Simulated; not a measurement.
The uranium ion U¹⁴⁺ in the configuration [Xe] 4f14 5d10. Computed with the in-house radial solver: scalar-relativistic Kohn-Sham, LB94 model potential, spin-unpolarised, spherical densities, finite nucleus.

Wanted: the electron density ρ(r) on a logarithmic scale.

The density falls from 2.6×10⁶ electrons/bohr³ at the inner end (r = 0.00055 bohr) to 0.001 at r = 2.02 bohr, a common measure of the size of an atom or ion. The steps in the slope mark the shells; the radial density has its minima at 0.017, 0.075 and 0.21 bohr.

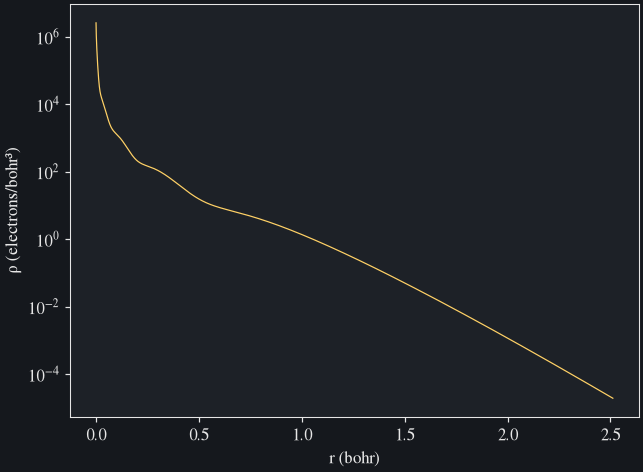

Time and hardware: the run behind this needed 9.9 s (wall time) on one thread (processor not recorded).
